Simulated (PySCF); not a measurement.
# Run report: B₂PH₅F₂, geometry relaxation

- system: B₂PH₅F₂, SMILES FB(F)[BH2-][PH3+]
- method: PBE0-D3(BJ)/def2-SVP geometry optimisation, gas phase (PySCF 2.14.0)

It belongs to a series of runs on one base structure; here: H on B replaced by BF2.

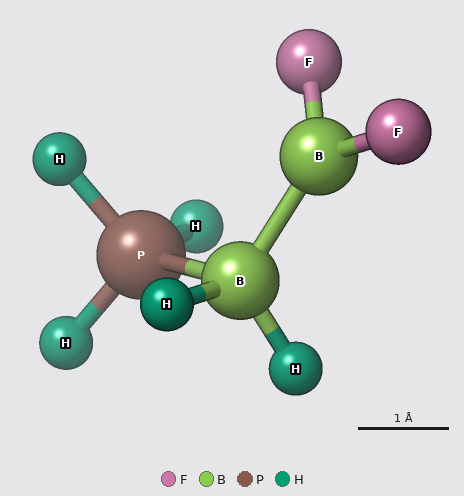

Figure 1. The input geometry (ball-and-stick view, seen at a tilt). Bond lengths as drawn: B–B 1.65 Å, B–F 1.34 to 1.35 Å, B–H 1.19 to 1.20 Å, B–P 1.94 Å and H–P 1.37 to 1.40 Å.

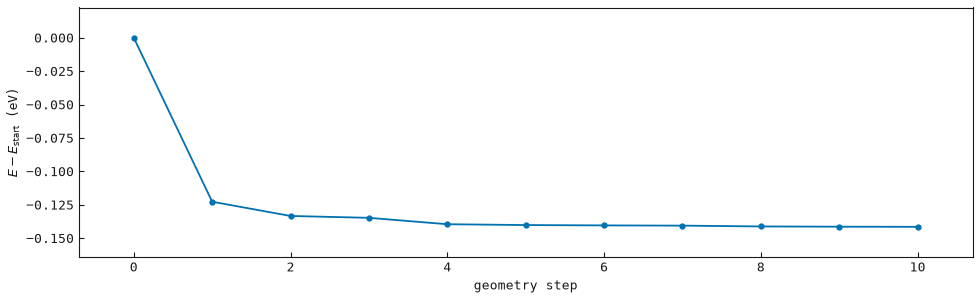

Figure 2. Progress of the relaxation, step by step (steps are counted from 0).

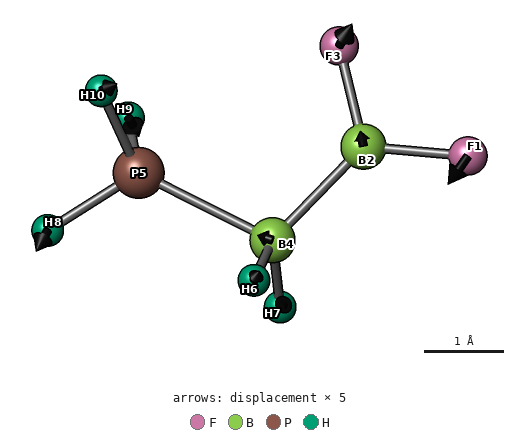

Figure 3. The starting structure with the displacements as black arrows, magnified 5 times (ball-and-stick view, seen at a tilt). The two geometries are laid on each other by the best rigid fit. Over 10 geometry steps the energy falls by 0.141 eV. The largest force component goes from 1.7 to 0.019 eV/Å. The largest move after the best rigid fit is that of F1, 0.091 Å. Largest moves by element: F 0.091 Å, H 0.080 Å, B 0.044 Å, P 0.015 Å. Distances before and after: P5–H8 1.366 → 1.416 Å, B2–B4 1.653 → 1.695 Å, B4–P5 1.945 → 1.914 Å, B4–H7 1.190 → 1.221 Å. Among the angles that change: F1–B2–B4 128.2° → 123.3°, H9–P5–H10 95.7° → 100.1°, B2–B4–H6 116.5° → 113.1°. (Atoms are counted from 1 in the order of the input.)

These pictures come from the run below.

## The input
```
{"job": {"xc": "PBE0", "basis": "def2-SVP", "d3": "d3bj", "grid": 1, "shake": 0.01, "kind": "geom"}, "charge": 0, "multiplicity": 1}
F      2.930390    -0.338870    -0.084140
B      1.628420    -0.074860     0.181980
F      1.502440     0.483910     1.398110
B      0.312050    -0.363640    -0.774390
P     -1.253030     0.215090     0.224160
H      0.056800    -1.512730    -1.001390
H      0.238170     0.262540    -1.783720
H     -2.504910     0.115350    -0.312890
H     -1.336480     1.547820     0.657570
H     -1.523420    -0.355530     1.473650
```

The first line tells a small driver script what to run in PySCF; the rest is the geometry in Å.

Command:
```bash
OMP_NUM_THREADS=1 python <driver script> task.json out
```

## Log
```
step   0  E = -593.15767108  max force = 0.033733
step   1  E = -593.16218005  max force = 0.007200
step   2  E = -593.16257165  max force = 0.002950
step   3  E = -593.16262278  max force = 0.003217
step   4  E = -593.16279860  max force = 0.001337
step   5  E = -593.16282156  max force = 0.000562
step   6  E = -593.16283108  max force = 0.002386
step   7  E = -593.16283757  max force = 0.002275
step   8  E = -593.16285967  max force = 0.000902
step   9  E = -593.16286639  max force = 0.000654
step  10  E = -593.16287033  max force = 0.000371
optimisation converged
```

## Trajectory as extended XYZ (Å, eV, eV/Å), 11 frames, from step=0 to step=10
```
10
Properties=species:S:1:pos:R:3:forces:R:3 step=0 energy=-16140.64236
F     2.9304   -0.3389   -0.0841   -1.0870   0.0776  -0.1352
B     1.6284   -0.0749    0.1820    1.7346   0.0865   0.6861
F     1.5024    0.4839    1.3981   -0.1406   0.0418   0.0596
B     0.3120   -0.3636   -0.7744   -0.8411  -0.0801   0.1110
P    -1.2530    0.2151    0.2242    1.1703   0.1966   0.3967
H     0.0568   -1.5127   -1.0014   -0.0029  -0.5513  -0.0400
H     0.2382    0.2625   -1.7837    0.0358   0.4518  -0.5884
H    -2.5049    0.1153   -0.3129   -1.0757  -0.2130  -0.7047
H    -1.3365    1.5478    0.6576    0.1460   0.3594  -0.0700
H    -1.5234   -0.3555    1.4736    0.0607  -0.3694   0.2849
10
Properties=species:S:1:pos:R:3:forces:R:3 step=1 energy=-16140.76505
F     2.8689   -0.3945   -0.2665    0.0365   0.0515   0.1569
B     1.6775   -0.0641    0.2194   -0.0952  -0.1286  -0.3702
F     1.7141    0.4760    1.4403   -0.0424  -0.0091   0.0427
B     0.2771   -0.3390   -0.7138   -0.0863   0.0519   0.0846
P    -1.2831    0.2238    0.2399   -0.1373   0.1009   0.1253
H     0.0530   -1.5162   -0.9411    0.0559  -0.0685   0.0178
H     0.2275    0.3132   -1.7447    0.0647   0.0477  -0.0062
H    -2.5544    0.0885   -0.3827    0.1433  -0.0239   0.0017
H    -1.3671    1.5789    0.6423    0.0373   0.0338  -0.0399
H    -1.5636   -0.3868    1.4864    0.0237  -0.0557  -0.0128
10
Properties=species:S:1:pos:R:3:forces:R:3 step=2 energy=-16140.77571
F     2.8688   -0.3898   -0.2311    0.0043  -0.0185  -0.0245
B     1.6583   -0.0713    0.2117    0.1438  -0.1019  -0.1491
F     1.6769    0.4578    1.4384   -0.1517   0.0527   0.1217
B     0.2710   -0.3414   -0.7249   -0.1018   0.0169  -0.0197
P    -1.2761    0.2321    0.2436   -0.0260   0.0532   0.0855
H     0.0538   -1.5223   -0.9517    0.0286  -0.0029   0.0263
H     0.2327    0.3162   -1.7541    0.0334   0.0245   0.0149
H    -2.5413    0.0942   -0.3787    0.0223  -0.0071  -0.0143
H    -1.3468    1.5913    0.6378    0.0256  -0.0062  -0.0229
H    -1.5475   -0.3870    1.4885    0.0214  -0.0107  -0.0179
10
Properties=species:S:1:pos:R:3:forces:R:3 step=3 energy=-16140.77710
F     2.8577   -0.4047   -0.1941   -0.0406   0.0623   0.1315
B     1.6319   -0.0912    0.2077    0.0736  -0.0875  -0.0533
F     1.5693    0.4263    1.4422    0.1547   0.0242   0.0839
B     0.2662   -0.3451   -0.7438   -0.1098  -0.0297  -0.1654
P    -1.2560    0.2502    0.2490    0.0939  -0.0408  -0.0251
H     0.0536   -1.5290   -0.9688   -0.0251   0.0520   0.0140
H     0.2506    0.3232   -1.7677   -0.0178  -0.0112   0.0227
H    -2.5178    0.1160   -0.3681   -0.1262   0.0230  -0.0118
H    -1.2960    1.6136    0.6315   -0.0050  -0.0332   0.0108
H    -1.5097   -0.3796    1.4918    0.0023   0.0409  -0.0073
10
Properties=species:S:1:pos:R:3:forces:R:3 step=4 energy=-16140.78189
F     2.8641   -0.4121   -0.1881   -0.0359  -0.0085  -0.0048
B     1.6377   -0.0988    0.2095    0.0688  -0.0173   0.0080
F     1.5982    0.4213    1.4451   -0.0091   0.0039   0.0304
B     0.2626   -0.3454   -0.7463   -0.0104  -0.0039  -0.0526
P    -1.2602    0.2514    0.2446    0.0312  -0.0191  -0.0177
H     0.0411   -1.5258   -0.9714   -0.0121   0.0122   0.0042
H     0.2460    0.3235   -1.7689    0.0009   0.0003   0.0125
H    -2.5307    0.1265   -0.3657   -0.0313   0.0152   0.0063
H    -1.2954    1.6124    0.6316   -0.0015   0.0029   0.0085
H    -1.5134   -0.3732    1.4892   -0.0007   0.0143   0.0052
10
Properties=species:S:1:pos:R:3:forces:R:3 step=5 energy=-16140.78251
F     2.8613   -0.4326   -0.1855   -0.0169  -0.0168  -0.0216
B     1.6367   -0.1121    0.2086    0.0153  -0.0012   0.0289
F     1.5981    0.4047    1.4466   -0.0160  -0.0080  -0.0012
B     0.2593   -0.3458   -0.7518    0.0162   0.0022  -0.0154
P    -1.2572    0.2596    0.2440    0.0065  -0.0037  -0.0104
H     0.0277   -1.5236   -0.9775   -0.0078   0.0012  -0.0024
H     0.2475    0.3260   -1.7719    0.0031   0.0029   0.0039
H    -2.5345    0.1459   -0.3571   -0.0019   0.0109   0.0091
H    -1.2812    1.6200    0.6335    0.0013   0.0067   0.0051
H    -1.5078   -0.3622    1.4905    0.0001   0.0058   0.0040
10
Properties=species:S:1:pos:R:3:forces:R:3 step=6 energy=-16140.78277
F     2.8405   -0.5307   -0.1789    0.0521  -0.0334  -0.0530
B     1.6247   -0.1758    0.2031   -0.1227   0.0566   0.0782
F     1.5873    0.3258    1.4503   -0.0115  -0.0394  -0.0774
B     0.2439   -0.3470   -0.7742    0.0615   0.0027   0.0754
P    -1.2400    0.3009    0.2456   -0.0518   0.0349   0.0128
H    -0.0326   -1.5131   -1.0054   -0.0009  -0.0194  -0.0205
H     0.2571    0.3375   -1.7840    0.0072   0.0054  -0.0160
H    -2.5402    0.2373   -0.3185    0.0556  -0.0037   0.0056
H    -1.2107    1.6586    0.6441    0.0097   0.0112  -0.0042
H    -1.4803   -0.3136    1.4974    0.0008  -0.0150  -0.0009
10
Properties=species:S:1:pos:R:3:forces:R:3 step=7 energy=-16140.78295
F     2.8270   -0.5809   -0.1866    0.0567  -0.0218  -0.0365
B     1.6176   -0.2084    0.1988   -0.1170   0.0511   0.0590
F     1.5868    0.2827    1.4501   -0.0012  -0.0372  -0.0742
B     0.2354   -0.3472   -0.7808    0.0440  -0.0021   0.0799
P    -1.2315    0.3235    0.2497   -0.0470   0.0351   0.0170
H    -0.0633   -1.5070   -1.0177   -0.0007  -0.0141  -0.0188
H     0.2619    0.3432   -1.7861    0.0056   0.0047  -0.0168
H    -2.5378    0.2846   -0.3016    0.0491  -0.0069  -0.0014
H    -1.1753    1.6795    0.6519    0.0107   0.0064  -0.0051
H    -1.4710   -0.2903    1.5021   -0.0003  -0.0152  -0.0032
10
Properties=species:S:1:pos:R:3:forces:R:3 step=8 energy=-16140.78355
F     2.8252   -0.5849   -0.1941    0.0208  -0.0045  -0.0087
B     1.6168   -0.2109    0.1977   -0.0464   0.0184   0.0131
F     1.5905    0.2776    1.4485    0.0059  -0.0200  -0.0285
B     0.2347   -0.3469   -0.7777    0.0089  -0.0061   0.0447
P    -1.2318    0.3261    0.2521   -0.0151   0.0226   0.0133
H    -0.0653   -1.5064   -1.0171   -0.0015  -0.0019  -0.0131
H     0.2623    0.3443   -1.7830    0.0030   0.0006  -0.0091
H    -2.5347    0.2877   -0.3038    0.0197  -0.0023  -0.0045
H    -1.1736    1.6823    0.6538    0.0068   0.0019  -0.0030
H    -1.4743   -0.2891    1.5033   -0.0021  -0.0087  -0.0041
10
Properties=species:S:1:pos:R:3:forces:R:3 step=9 energy=-16140.78373
F     2.8270   -0.5746   -0.1983   -0.0185   0.0052   0.0095
B     1.6172   -0.2053    0.1984    0.0336  -0.0105  -0.0284
F     1.5938    0.2851    1.4467    0.0057  -0.0017   0.0244
B     0.2358   -0.3480   -0.7722   -0.0207  -0.0120   0.0005
P    -1.2341    0.3228    0.2534    0.0186   0.0107   0.0055
H    -0.0605   -1.5084   -1.0139   -0.0013   0.0094  -0.0054
H     0.2624    0.3429   -1.7786   -0.0004  -0.0029   0.0011
H    -2.5312    0.2800   -0.3121   -0.0130   0.0041  -0.0055
H    -1.1788    1.6796    0.6535    0.0005  -0.0020   0.0012
H    -1.4816   -0.2944    1.5027   -0.0044  -0.0004  -0.0029
10
Properties=species:S:1:pos:R:3:forces:R:3 step=10 energy=-16140.78384
F     2.8276   -0.5736   -0.2004   -0.0088  -0.0001   0.0047
B     1.6182   -0.2059    0.1981    0.0178  -0.0053  -0.0191
F     1.5967    0.2848    1.4466    0.0008  -0.0049   0.0142
B     0.2352   -0.3493   -0.7710   -0.0106  -0.0074   0.0044
P    -1.2343    0.3231    0.2539    0.0098   0.0097   0.0011
H    -0.0619   -1.5090   -1.0141   -0.0014   0.0056  -0.0027
H     0.2620    0.3417   -1.7773   -0.0005   0.0003  -0.0004
H    -2.5311    0.2832   -0.3134   -0.0052   0.0038  -0.0028
H    -1.1772    1.6795    0.6549    0.0013  -0.0018   0.0021
H    -1.4851   -0.2948    1.5022   -0.0032   0.0001  -0.0014
```

## Results in brief

| quantity | value |
| --- | --- |
| outcome | converged |
| total energy | −593.162870 hartree |
| dipole moment | 4.96 D |
| point group | C1 |
| hardware | 1 CPU thread, shared host |
| wall time | 34 s |
| peak memory | 0.41 GiB |

Hardware used: one thread of Arm Neoverse V1. The machine was shared with other jobs.
